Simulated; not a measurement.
# Molecular dynamics, with input and output: WH4Cl2O2F2 (part 1 of 3)

System: WH4Cl2O2F2.
Method: RKS revPBE-D4/def2-SVP.

It belongs to a series of runs on one base structure; here: dynamics from the highest image of the converged band. Figures and captions count atoms from 1; the log counts them from 0 in places.

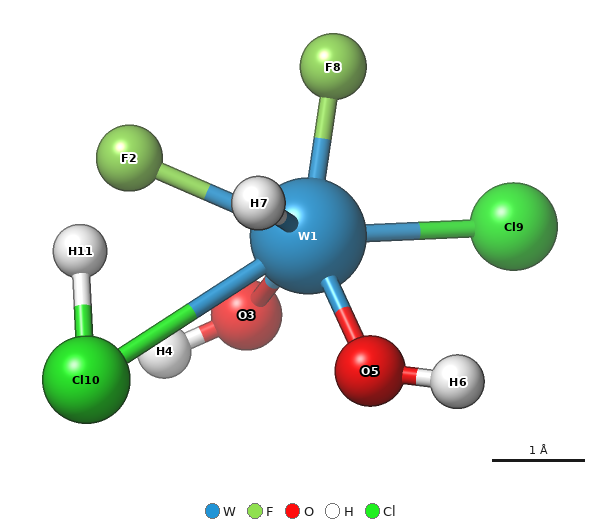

The structure as given in the input (ball-and-stick view, seen at a tilt; atoms are numbered from 1 in the order of the input). Sticks mark near contacts. Bond lengths as drawn: Cl–H 1.48 Å, Cl–W 2.36 to 3.00 Å, F–W 1.88 to 2.14 Å, H–O 0.98 to 0.99 Å, H–W 1.70 Å and O–W 1.88 Å.

The input:
```yaml
crystal:
  periodic: [false, false, false]
  atoms:
    - { symbol: W, position_ang: [0.102063, 0.057323, -0.168176] }
    - { symbol: F, position_ang: [0.563825, -0.728056, 1.765809] }
    - { symbol: O, position_ang: [1.967538, -0.115411, -0.277425] }
    - { symbol: H, position_ang: [2.498571, 0.244735, 0.473268] }
    - { symbol: O, position_ang: [-0.109192, 1.81894, -0.803554] }
    - { symbol: H, position_ang: [-0.578184, 2.026164, -1.63502] }
    - { symbol: H, position_ang: [-1.024481, 0.662076, 0.950209] }
    - { symbol: F, position_ang: [-0.904338, -1.517991, -0.021683] }
    - { symbol: Cl, position_ang: [-0.349178, -0.423458, -2.435577] }
    - { symbol: Cl, position_ang: [1.356068, 1.776715, 1.942338] }
    - { symbol: H, position_ang: [0.982109, 0.36646, 2.177914] }
basis:
  gaussian: { orbitals: def2-SVP }
hamiltonian:
  xc: revpbe
  dispersion: d4
md:
  timestep: 0.5
  n_steps: 200
  ensemble: nve
  temperature: 100.0
  initial_velocities: maxwell_boltzmann
  seed: 6726
```

Launched with:
```bash
dft run input.yaml --threads 4 --pin off --max-ram 5120MiB --backend cpu --events-out ev --progress --plain --runs-dir out
```

The program's output:
```
Engine: dft, aarch64-unknown-linux-gnu
Functional definition: revPBE
  parameter kappa = 1.245
  parameter beta = 0.06672455060314922
  exchange = pbe_x(kappa = kappa, mu = beta*pi^2/3)
  correlation = pbe_c(beta = beta)
1511 factors; their error is unknown
mean field evaluation 1: about -36432.3849 eV, gradient 9.1e1 eV
mean field evaluation 2: about -36135.0849 eV, gradient 3.2e2 eV
mean field evaluation 4: about -36444.5853 eV, gradient 4.2e1 eV
mean field evaluation 8: about -36447.7800 eV, gradient 8.9e-1 eV
mean field evaluation 16: about -36447.7069 eV, gradient 3.9e-2 eV
mean field -36447.70686744 eV, -1339.4285222353 hartree, gradient 2.2e-5 eV, S^2 0.000000; 0 other end points of the search recorded, 0 dependent functions left out
the calculation of the forces begins
reference -36447.70695466 eV, -1339.4285254406 hartree; 43, 43 occupied and 101, 101 virtual orbitals, 1511 factors
md step     0: t =     0.00 fs  T =   100.0 K  F+E_penalty+E_count = -36448.62446976 eV  E_kin = 0.116334 eV  conserved = -36448.50813576 eV  (37 SCF iters)
these checks for a lower state are left out or cut short: starts, cluster_reference, orbital_swaps, neighbouring_geometries, increment
1511 factors; their error is unknown
mean field evaluation 32: about -36447.7069 eV, gradient 1.4e-5 eV
mean field -36447.70689558 eV, -1339.4285232696 hartree, gradient 1.4e-5 eV, S^2 0.000000; 0 other end points of the search recorded, 0 dependent functions left out
the calculation of the forces begins
reference -36447.70698278 eV, -1339.4285264741 hartree; 43, 43 occupied and 101, 101 virtual orbitals, 1511 factors
md step     1: t =     0.50 fs  T =    99.3 K  F+E_penalty+E_count = -36448.62365732 eV  E_kin = 0.115534 eV  conserved = -36448.50812322 eV  (37 SCF iters, 9 dispersion substeps)
[... from here on the SCF iterations and repeated set-up lines of each step are left out, up to the last step ...]
md step     2: t =     1.00 fs  T =    97.4 K  F+E_penalty+E_count = -36448.62139091 eV  E_kin = 0.113301 eV  conserved = -36448.50809039 eV  (37 SCF iters, 9 dispersion substeps)
md step     3: t =     1.50 fs  T =    94.7 K  F+E_penalty+E_count = -36448.61819263 eV  E_kin = 0.110143 eV  conserved = -36448.50804969 eV  (37 SCF iters, 9 dispersion substeps)
md step     4: t =     2.00 fs  T =    91.7 K  F+E_penalty+E_count = -36448.61470736 eV  E_kin = 0.106692 eV  conserved = -36448.50801497 eV  (37 SCF iters, 9 dispersion substeps)
md step     5: t =     2.50 fs  T =    89.0 K  F+E_penalty+E_count = -36448.61148517 eV  E_kin = 0.103489 eV  conserved = -36448.50799649 eV  (36 SCF iters, 9 dispersion substeps)
md step     6: t =     3.00 fs  T =    86.7 K  F+E_penalty+E_count = -36448.60881944 eV  E_kin = 0.100822 eV  conserved = -36448.50799779 eV  (37 SCF iters, 9 dispersion substeps)
md step     7: t =     3.50 fs  T =    84.8 K  F+E_penalty+E_count = -36448.60669228 eV  E_kin = 0.098678 eV  conserved = -36448.50801435 eV  (37 SCF iters, 9 dispersion substeps)
md step     8: t =     4.00 fs  T =    83.2 K  F+E_penalty+E_count = -36448.60484322 eV  E_kin = 0.096807 eV  conserved = -36448.50803596 eV  (37 SCF iters, 9 dispersion substeps)
md step     9: t =     4.50 fs  T =    81.6 K  F+E_penalty+E_count = -36448.60293111 eV  E_kin = 0.094881 eV  conserved = -36448.50805028 eV  (36 SCF iters, 9 dispersion substeps)
md step    10: t =     5.00 fs  T =    79.7 K  F+E_penalty+E_count = -36448.60072704 eV  E_kin = 0.092679 eV  conserved = -36448.50804845 eV  (36 SCF iters, 9 dispersion substeps)
md step    11: t =     5.50 fs  T =    77.6 K  F+E_penalty+E_count = -36448.59825251 eV  E_kin = 0.090223 eV  conserved = -36448.50802975 eV  (35 SCF iters, 9 dispersion substeps)
md step    12: t =     6.00 fs  T =    75.5 K  F+E_penalty+E_count = -36448.59579047 eV  E_kin = 0.087788 eV  conserved = -36448.50800263 eV  (36 SCF iters, 9 dispersion substeps)
md step    13: t =     6.50 fs  T =    73.7 K  F+E_penalty+E_count = -36448.59375053 eV  E_kin = 0.085768 eV  conserved = -36448.50798212 eV  (36 SCF iters, 9 dispersion substeps)
md step    14: t =     7.00 fs  T =    72.6 K  F+E_penalty+E_count = -36448.59244149 eV  E_kin = 0.084460 eV  conserved = -36448.50798132 eV  (36 SCF iters, 9 dispersion substeps)
md step    15: t =     7.50 fs  T =    72.1 K  F+E_penalty+E_count = -36448.59187185 eV  E_kin = 0.083868 eV  conserved = -36448.50800406 eV  (35 SCF iters, 9 dispersion substeps)
md step    16: t =     8.00 fs  T =    71.9 K  F+E_penalty+E_count = -36448.59169243 eV  E_kin = 0.083650 eV  conserved = -36448.50804206 eV  (37 SCF iters, 9 dispersion substeps)
md step    17: t =     8.50 fs  T =    71.6 K  F+E_penalty+E_count = -36448.59132345 eV  E_kin = 0.083245 eV  conserved = -36448.50807877 eV  (36 SCF iters, 9 dispersion substeps)
md step    18: t =     9.00 fs  T =    70.6 K  F+E_penalty+E_count = -36448.59020546 eV  E_kin = 0.082107 eV  conserved = -36448.50809821 eV  (37 SCF iters, 9 dispersion substeps)
md step    19: t =     9.50 fs  T =    68.7 K  F+E_penalty+E_count = -36448.58804636 eV  E_kin = 0.079954 eV  conserved = -36448.50809244 eV  (37 SCF iters, 9 dispersion substeps)
md step    20: t =    10.00 fs  T =    66.1 K  F+E_penalty+E_count = -36448.58494787 eV  E_kin = 0.076884 eV  conserved = -36448.50806390 eV  (38 SCF iters, 9 dispersion substeps)
md step    21: t =    10.50 fs  T =    63.0 K  F+E_penalty+E_count = -36448.58136495 eV  E_kin = 0.073341 eV  conserved = -36448.50802423 eV  (37 SCF iters, 9 dispersion substeps)
md step    22: t =    11.00 fs  T =    60.1 K  F+E_penalty+E_count = -36448.57792629 eV  E_kin = 0.069938 eV  conserved = -36448.50798832 eV  (37 SCF iters, 9 dispersion substeps)
md step    23: t =    11.50 fs  T =    57.8 K  F+E_penalty+E_count = -36448.57520000 eV  E_kin = 0.067231 eV  conserved = -36448.50796893 eV  (37 SCF iters, 9 dispersion substeps)
md step    24: t =    12.00 fs  T =    56.3 K  F+E_penalty+E_count = -36448.57349410 eV  E_kin = 0.065522 eV  conserved = -36448.50797186 eV  (37 SCF iters, 9 dispersion substeps)
md step    25: t =    12.50 fs  T =    55.7 K  F+E_penalty+E_count = -36448.57276316 eV  E_kin = 0.064768 eV  conserved = -36448.50799491 eV  (36 SCF iters, 9 dispersion substeps)
md step    26: t =    13.00 fs  T =    55.5 K  F+E_penalty+E_count = -36448.57264722 eV  E_kin = 0.064620 eV  conserved = -36448.50802766 eV  (37 SCF iters, 9 dispersion substeps)
md step    27: t =    13.50 fs  T =    55.5 K  F+E_penalty+E_count = -36448.57263106 eV  E_kin = 0.064574 eV  conserved = -36448.50805660 eV  (36 SCF iters, 9 dispersion substeps)
md step    28: t =    14.00 fs  T =    55.2 K  F+E_penalty+E_count = -36448.57225900 eV  E_kin = 0.064189 eV  conserved = -36448.50806974 eV  (36 SCF iters, 9 dispersion substeps)
md step    29: t =    14.50 fs  T =    54.4 K  F+E_penalty+E_count = -36448.57132115 eV  E_kin = 0.063259 eV  conserved = -36448.50806247 eV  (36 SCF iters, 9 dispersion substeps)
md step    30: t =    15.00 fs  T =    53.2 K  F+E_penalty+E_count = -36448.56992401 eV  E_kin = 0.061884 eV  conserved = -36448.50804022 eV  (37 SCF iters, 9 dispersion substeps)
md step    31: t =    15.50 fs  T =    51.9 K  F+E_penalty+E_count = -36448.56840523 eV  E_kin = 0.060389 eV  conserved = -36448.50801602 eV  (36 SCF iters, 9 dispersion substeps)
md step    32: t =    16.00 fs  T =    50.8 K  F+E_penalty+E_count = -36448.56713048 eV  E_kin = 0.059126 eV  conserved = -36448.50800493 eV  (36 SCF iters, 9 dispersion substeps)
md step    33: t =    16.50 fs  T =    50.1 K  F+E_penalty+E_count = -36448.56627274 eV  E_kin = 0.058260 eV  conserved = -36448.50801287 eV  (37 SCF iters, 9 dispersion substeps)
md step    34: t =    17.00 fs  T =    49.6 K  F+E_penalty+E_count = -36448.56570781 eV  E_kin = 0.057672 eV  conserved = -36448.50803626 eV  (37 SCF iters, 9 dispersion substeps)
md step    35: t =    17.50 fs  T =    49.0 K  F+E_penalty+E_count = -36448.56507643 eV  E_kin = 0.057015 eV  conserved = -36448.50806178 eV  (36 SCF iters, 9 dispersion substeps)
md step    36: t =    18.00 fs  T =    48.1 K  F+E_penalty+E_count = -36448.56398608 eV  E_kin = 0.055911 eV  conserved = -36448.50807493 eV  (37 SCF iters, 9 dispersion substeps)
md step    37: t =    18.50 fs  T =    46.6 K  F+E_penalty+E_count = -36448.56223438 eV  E_kin = 0.054167 eV  conserved = -36448.50806712 eV  (36 SCF iters, 9 dispersion substeps)
md step    38: t =    19.00 fs  T =    44.6 K  F+E_penalty+E_count = -36448.55993969 eV  E_kin = 0.051899 eV  conserved = -36448.50804057 eV  (36 SCF iters, 9 dispersion substeps)
md step    39: t =    19.50 fs  T =    42.6 K  F+E_penalty+E_count = -36448.55751513 eV  E_kin = 0.049510 eV  conserved = -36448.50800512 eV  (37 SCF iters, 9 dispersion substeps)
md step    40: t =    20.00 fs  T =    40.9 K  F+E_penalty+E_count = -36448.55551301 eV  E_kin = 0.047538 eV  conserved = -36448.50797472 eV  (36 SCF iters, 9 dispersion substeps)
md step    41: t =    20.50 fs  T =    39.9 K  F+E_penalty+E_count = -36448.55440891 eV  E_kin = 0.046448 eV  conserved = -36448.50796088 eV  (37 SCF iters, 9 dispersion substeps)
md step    42: t =    21.00 fs  T =    39.9 K  F+E_penalty+E_count = -36448.55441817 eV  E_kin = 0.046449 eV  conserved = -36448.50796913 eV  (36 SCF iters, 9 dispersion substeps)
md step    43: t =    21.50 fs  T =    40.8 K  F+E_penalty+E_count = -36448.55540951 eV  E_kin = 0.047413 eV  conserved = -36448.50799685 eV  (36 SCF iters, 9 dispersion substeps)
md step    44: t =    22.00 fs  T =    42.0 K  F+E_penalty+E_count = -36448.55694618 eV  E_kin = 0.048912 eV  conserved = -36448.50803440 eV  (37 SCF iters, 9 dispersion substeps)
md step    45: t =    22.50 fs  T =    43.3 K  F+E_penalty+E_count = -36448.55843786 eV  E_kin = 0.050369 eV  conserved = -36448.50806842 eV  (36 SCF iters, 9 dispersion substeps)
md step    46: t =    23.00 fs  T =    44.1 K  F+E_penalty+E_count = -36448.55934952 eV  E_kin = 0.051262 eV  conserved = -36448.50808726 eV  (36 SCF iters, 9 dispersion substeps)
md step    47: t =    23.50 fs  T =    44.1 K  F+E_penalty+E_count = -36448.55938536 eV  E_kin = 0.051300 eV  conserved = -36448.50808545 eV  (36 SCF iters, 9 dispersion substeps)
md step    48: t =    24.00 fs  T =    43.4 K  F+E_penalty+E_count = -36448.55857173 eV  E_kin = 0.050505 eV  conserved = -36448.50806688 eV  (35 SCF iters, 9 dispersion substeps)
md step    49: t =    24.50 fs  T =    42.3 K  F+E_penalty+E_count = -36448.55719593 eV  E_kin = 0.049153 eV  conserved = -36448.50804296 eV  (35 SCF iters, 9 dispersion substeps)
md step    50: t =    25.00 fs  T =    40.9 K  F+E_penalty+E_count = -36448.55562745 eV  E_kin = 0.047601 eV  conserved = -36448.50802680 eV  (35 SCF iters, 9 dispersion substeps)
md step    51: t =    25.50 fs  T =    39.6 K  F+E_penalty+E_count = -36448.55411220 eV  E_kin = 0.046085 eV  conserved = -36448.50802716 eV  (35 SCF iters, 9 dispersion substeps)
md step    52: t =    26.00 fs  T =    38.3 K  F+E_penalty+E_count = -36448.55264695 eV  E_kin = 0.044605 eV  conserved = -36448.50804193 eV  (35 SCF iters, 9 dispersion substeps)
md step    53: t =    26.50 fs  T =    36.9 K  F+E_penalty+E_count = -36448.55100931 eV  E_kin = 0.042949 eV  conserved = -36448.50806016 eV  (35 SCF iters, 9 dispersion substeps)
md step    54: t =    27.00 fs  T =    35.1 K  F+E_penalty+E_count = -36448.54892211 eV  E_kin = 0.040853 eV  conserved = -36448.50806863 eV  (36 SCF iters, 9 dispersion substeps)
md step    55: t =    27.50 fs  T =    32.8 K  F+E_penalty+E_count = -36448.54625792 eV  E_kin = 0.038199 eV  conserved = -36448.50805865 eV  (37 SCF iters, 9 dispersion substeps)
md step    56: t =    28.00 fs  T =    30.2 K  F+E_penalty+E_count = -36448.54317298 eV  E_kin = 0.035142 eV  conserved = -36448.50803080 eV  (37 SCF iters, 9 dispersion substeps)
md step    57: t =    28.50 fs  T =    27.6 K  F+E_penalty+E_count = -36448.54010110 eV  E_kin = 0.032107 eV  conserved = -36448.50799397 eV  (36 SCF iters, 9 dispersion substeps)
md step    58: t =    29.00 fs  T =    25.5 K  F+E_penalty+E_count = -36448.53761527 eV  E_kin = 0.029654 eV  conserved = -36448.50796152 eV  (37 SCF iters, 9 dispersion substeps)
md step    59: t =    29.50 fs  T =    24.3 K  F+E_penalty+E_count = -36448.53622118 eV  E_kin = 0.028276 eV  conserved = -36448.50794538 eV  (36 SCF iters, 9 dispersion substeps)
md step    60: t =    30.00 fs  T =    24.3 K  F+E_penalty+E_count = -36448.53617074 eV  E_kin = 0.028219 eV  conserved = -36448.50795158 eV  (36 SCF iters, 9 dispersion substeps)
md step    61: t =    30.50 fs  T =    25.3 K  F+E_penalty+E_count = -36448.53736701 eV  E_kin = 0.029389 eV  conserved = -36448.50797814 eV  (36 SCF iters, 9 dispersion substeps)
md step    62: t =    31.00 fs  T =    27.0 K  F+E_penalty+E_count = -36448.53939426 eV  E_kin = 0.031378 eV  conserved = -36448.50801593 eV  (36 SCF iters, 9 dispersion substeps)
md step    63: t =    31.50 fs  T =    28.9 K  F+E_penalty+E_count = -36448.54166151 eV  E_kin = 0.033609 eV  conserved = -36448.50805202 eV  (36 SCF iters, 9 dispersion substeps)
md step    64: t =    32.00 fs  T =    30.5 K  F+E_penalty+E_count = -36448.54360679 eV  E_kin = 0.035533 eV  conserved = -36448.50807387 eV  (37 SCF iters, 9 dispersion substeps)
md step    65: t =    32.50 fs  T =    31.6 K  F+E_penalty+E_count = -36448.54488835 eV  E_kin = 0.036813 eV  conserved = -36448.50807513 eV  (36 SCF iters, 9 dispersion substeps)
md step    66: t =    33.00 fs  T =    32.2 K  F+E_penalty+E_count = -36448.54548389 eV  E_kin = 0.037426 eV  conserved = -36448.50805783 eV  (36 SCF iters, 9 dispersion substeps)
md step    67: t =    33.50 fs  T =    32.3 K  F+E_penalty+E_count = -36448.54565789 eV  E_kin = 0.037626 eV  conserved = -36448.50803198 eV  (37 SCF iters, 9 dispersion substeps)
md step    68: t =    34.00 fs  T =    32.5 K  F+E_penalty+E_count = -36448.54580897 eV  E_kin = 0.037799 eV  conserved = -36448.50801018 eV  (37 SCF iters, 9 dispersion substeps)
md step    69: t =    34.50 fs  T =    32.9 K  F+E_penalty+E_count = -36448.54627200 eV  E_kin = 0.038270 eV  conserved = -36448.50800227 eV  (36 SCF iters, 9 dispersion substeps)
md step    70: t =    35.00 fs  T =    33.7 K  F+E_penalty+E_count = -36448.54716836 eV  E_kin = 0.039159 eV  conserved = -36448.50800984 eV  (36 SCF iters, 9 dispersion substeps)
md step    71: t =    35.50 fs  T =    34.7 K  F+E_penalty+E_count = -36448.54837972 eV  E_kin = 0.040353 eV  conserved = -36448.50802663 eV  (37 SCF iters, 9 dispersion substeps)
md step    72: t =    36.00 fs  T =    35.8 K  F+E_penalty+E_count = -36448.54964813 eV  E_kin = 0.041607 eV  conserved = -36448.50804144 eV  (36 SCF iters, 9 dispersion substeps)
md step    73: t =    36.50 fs  T =    36.7 K  F+E_penalty+E_count = -36448.55074471 eV  E_kin = 0.042700 eV  conserved = -36448.50804513 eV  (37 SCF iters, 9 dispersion substeps)
md step    74: t =    37.00 fs  T =    37.5 K  F+E_penalty+E_count = -36448.55161141 eV  E_kin = 0.043577 eV  conserved = -36448.50803482 eV  (37 SCF iters, 9 dispersion substeps)
md step    75: t =    37.50 fs  T =    38.2 K  F+E_penalty+E_count = -36448.55240645 eV  E_kin = 0.044391 eV  conserved = -36448.50801497 eV  (37 SCF iters, 9 dispersion substeps)
md step    76: t =    38.00 fs  T =    39.1 K  F+E_penalty+E_count = -36448.55343665 eV  E_kin = 0.045442 eV  conserved = -36448.50799473 eV  (37 SCF iters, 9 dispersion substeps)
md step    77: t =    38.50 fs  T =    40.4 K  F+E_penalty+E_count = -36448.55501498 eV  E_kin = 0.047031 eV  conserved = -36448.50798368 eV  (36 SCF iters, 9 dispersion substeps)
md step    78: t =    39.00 fs  T =    42.4 K  F+E_penalty+E_count = -36448.55731058 eV  E_kin = 0.049323 eV  conserved = -36448.50798797 eV  (38 SCF iters, 9 dispersion substeps)
md step    79: t =    39.50 fs  T =    44.9 K  F+E_penalty+E_count = -36448.56025450 eV  E_kin = 0.052247 eV  conserved = -36448.50800764 eV  (36 SCF iters, 9 dispersion substeps)
md step    80: t =    40.00 fs  T =    47.7 K  F+E_penalty+E_count = -36448.56353934 eV  E_kin = 0.055503 eV  conserved = -36448.50803660 eV  (36 SCF iters, 9 dispersion substeps)
md step    81: t =    40.50 fs  T =    50.4 K  F+E_penalty+E_count = -36448.56671300 eV  E_kin = 0.058648 eV  conserved = -36448.50806507 eV  (37 SCF iters, 9 dispersion substeps)
md step    82: t =    41.00 fs  T =    52.6 K  F+E_penalty+E_count = -36448.56933121 eV  E_kin = 0.061248 eV  conserved = -36448.50808321 eV  (36 SCF iters, 9 dispersion substeps)
md step    83: t =    41.50 fs  T =    54.2 K  F+E_penalty+E_count = -36448.57111117 eV  E_kin = 0.063026 eV  conserved = -36448.50808487 eV  (37 SCF iters, 9 dispersion substeps)
md step    84: t =    42.00 fs  T =    55.0 K  F+E_penalty+E_count = -36448.57202743 eV  E_kin = 0.063957 eV  conserved = -36448.50807031 eV  (36 SCF iters, 9 dispersion substeps)
md step    85: t =    42.50 fs  T =    55.2 K  F+E_penalty+E_count = -36448.57231068 eV  E_kin = 0.064265 eV  conserved = -36448.50804542 eV  (36 SCF iters, 9 dispersion substeps)
md step    86: t =    43.00 fs  T =    55.3 K  F+E_penalty+E_count = -36448.57235353 eV  E_kin = 0.064334 eV  conserved = -36448.50801936 eV  (36 SCF iters, 9 dispersion substeps)
md step    87: t =    43.50 fs  T =    55.5 K  F+E_penalty+E_count = -36448.57256418 eV  E_kin = 0.064563 eV  conserved = -36448.50800121 eV  (36 SCF iters, 9 dispersion substeps)
md step    88: t =    44.00 fs  T =    56.1 K  F+E_penalty+E_count = -36448.57322970 eV  E_kin = 0.065234 eV  conserved = -36448.50799552 eV  (36 SCF iters, 9 dispersion substeps)
md step    89: t =    44.50 fs  T =    57.1 K  F+E_penalty+E_count = -36448.57444685 eV  E_kin = 0.066446 eV  conserved = -36448.50800070 eV  (37 SCF iters, 9 dispersion substeps)
md step    90: t =    45.00 fs  T =    58.6 K  F+E_penalty+E_count = -36448.57614352 eV  E_kin = 0.068133 eV  conserved = -36448.50801087 eV  (37 SCF iters, 9 dispersion substeps)
md step    91: t =    45.50 fs  T =    60.3 K  F+E_penalty+E_count = -36448.57816844 eV  E_kin = 0.070149 eV  conserved = -36448.50801914 eV  (37 SCF iters, 9 dispersion substeps)
md step    92: t =    46.00 fs  T =    62.2 K  F+E_penalty+E_count = -36448.58039724 eV  E_kin = 0.072376 eV  conserved = -36448.50802128 eV  (37 SCF iters, 9 dispersion substeps)
md step    93: t =    46.50 fs  T =    64.3 K  F+E_penalty+E_count = -36448.58279748 eV  E_kin = 0.074780 eV  conserved = -36448.50801776 eV  (37 SCF iters, 9 dispersion substeps)
md step    94: t =    47.00 fs  T =    66.5 K  F+E_penalty+E_count = -36448.58542181 eV  E_kin = 0.077409 eV  conserved = -36448.50801307 eV  (38 SCF iters, 9 dispersion substeps)
md step    95: t =    47.50 fs  T =    69.0 K  F+E_penalty+E_count = -36448.58833885 eV  E_kin = 0.080326 eV  conserved = -36448.50801304 eV  (37 SCF iters, 9 dispersion substeps)
md step    96: t =    48.00 fs  T =    71.8 K  F+E_penalty+E_count = -36448.59154272 eV  E_kin = 0.083521 eV  conserved = -36448.50802154 eV  (37 SCF iters, 9 dispersion substeps)
md step    97: t =    48.50 fs  T =    74.7 K  F+E_penalty+E_count = -36448.59489161 eV  E_kin = 0.086853 eV  conserved = -36448.50803877 eV  (37 SCF iters, 9 dispersion substeps)
md step    98: t =    49.00 fs  T =    77.4 K  F+E_penalty+E_count = -36448.59810761 eV  E_kin = 0.090047 eV  conserved = -36448.50806046 eV  (37 SCF iters, 9 dispersion substeps)
md step    99: t =    49.50 fs  T =    79.7 K  F+E_penalty+E_count = -36448.60084344 eV  E_kin = 0.092764 eV  conserved = -36448.50807957 eV  (35 SCF iters, 9 dispersion substeps)
md step   100: t =    50.00 fs  T =    81.4 K  F+E_penalty+E_count = -36448.60278993 eV  E_kin = 0.094700 eV  conserved = -36448.50808950 eV  (37 SCF iters, 9 dispersion substeps)
```

Time and hardware: the revPBE-D4/def2-SVP dynamics run behind this (11 atoms in its input) took 8.7 min of wall time on 4 threads of Arm Neoverse V2, with a peak memory of 0.22 GiB. The host was shared with other jobs. The program was a development build.
